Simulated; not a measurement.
# Pair distribution of amorphous 50ZnO–25In₂O₃–25Ga₂O₃ (mol %)

Amorphous 50ZnO–25In₂O₃–25Ga₂O₃ (mol %) at 5.69 g/cm³. 84 atoms were held at 2600 K for 0.7 ps with the machine-learned potential MACE-MP-0b2 and cooled to 300 K within 2.7 ps, a quench that leaves the atoms little time to order. After that cell and atoms were relaxed with PBE. g(r) compares the number of pairs at each distance with that of a uniform spread of atoms, here smoothed by 0.09 Å. Other pairs aren't drawn.

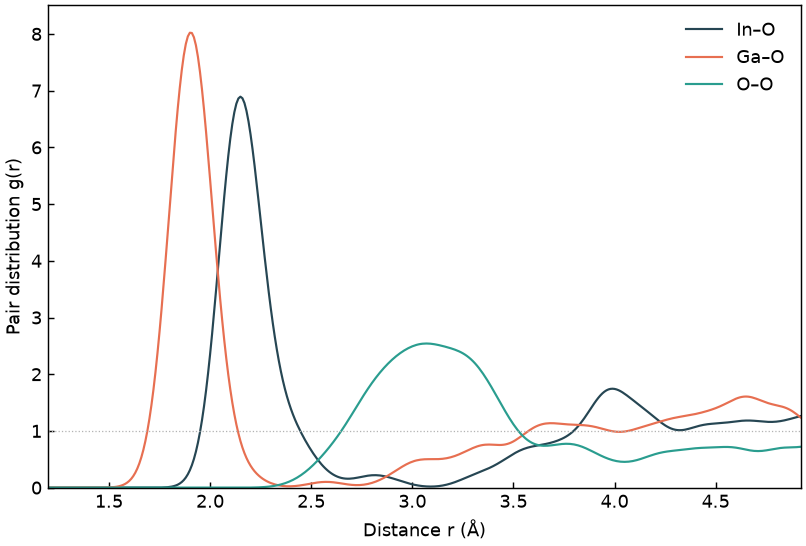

The In–O bonds average 2.23 Å, with a spread of 0.17 Å. Any cutoff between 2.92 and 3.29 Å counts the same neighbours: 5.67 for each In atom on average. The Ga–O bonds average 1.93 Å, with a spread of 0.07 Å. Any cutoff between 2.20 and 2.57 Å counts the same neighbours: 4.42 for each Ga atom on average. The curves end at 4.9 Å, half the width of the periodic box.

Unless a measurement is named, the values are calculated.

The run (cell relaxation, PBE, ZnInGaO4, 84 atoms, k-mesh 1×1×1, cutoff 420 eV) took 7.6 min on 4 threads of Intel Xeon at 2.60GHz (Ice Lake), shared host.
